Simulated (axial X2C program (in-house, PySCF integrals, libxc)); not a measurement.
# Run report: MtC⁻, relativistic diatomic calculation

- system: MtC⁻, single determinant with M_S = 0 and |Λ| = 0.
- method: M06, spin-free X2C-1e, Mt dyall-acv3z, C dyall-av3z (cores contracted) (axial X2C program (in-house, PySCF integrals, libxc))

The input:
```
{"zs": [109, 6], "q": -1, "bas": ["dyall-acv3z", "dyall-av3z"], "levels": ["PBE0", "HF", "M06"], "cc": true, "r0": 1.92, "thr": -2.0, "nmax": 90, "npts": 10, "nst": 2, "ntry": 6}
```

The line is the task of a batch: nuclear charges, charge, bases, the levels to run, a first guess of the distance and further settings. This report covers M06 without spin-orbit coupling. The log is that of the reference distance 1.745 Å.

Hardware: 1 thread of Arm Neoverse V2, 24 GiB of memory available, shared host.

The run was one of a batch that the task file lists, launched with:
```bash
python <driver script> task.json out
```

The program's output:
```
spin-free X2C-1e  M06
basis functions 288  fitting functions 1289  grid points 5075
iter        total energy     max residual
   1     -43725.434430494     3.94e-01
   2     -43725.439735119     2.02e-02
   3     -43725.307836264     8.22e-02
   4     -43725.447945168     7.67e-03
   5     -43725.449333067     3.16e-03
   6     -43725.449426721     1.24e-03
   7     -43725.449451557     1.33e-04
   8     -43725.449452353     1.11e-04
   9     -43725.449452563     1.63e-05
  10     -43725.449452574     3.48e-06
  11     -43725.449452575     9.89e-07
converged
one-electron -59314.74841653  Coulomb 16074.82636891  exact exchange -180.91647610  xc functional -502.93866291  nuclear repulsion 198.32773406
```

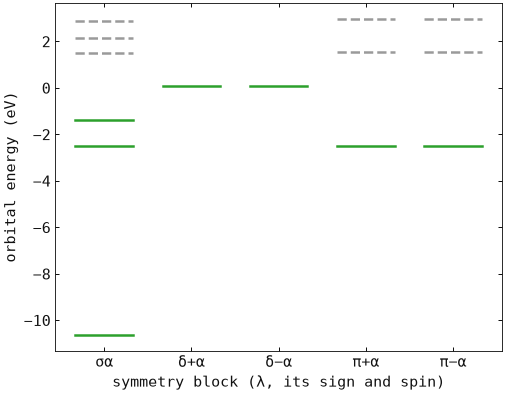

**Figure 1.** Orbital energies near the frontier at 1.75 Å, filled (solid) and empty (dashed); a label such as π−α means λ = −1 and α spin, and the β levels equal the α ones. The highest filled orbital (δ+α; 95 % Mt d, 2 % C f) lies at 0.07 eV, the lowest empty one (σα; 97 % Mt p, 3 % Mt s) at 1.51 eV. A filled level above zero is held only by the finite basis .

Outcome:

- outcome: not converged in a step after the SCF shown
- wall time: 4.6 s

Diagnosis:

The SCF whose log is shown converged, but a later step did not. The run therefore gave no full result.
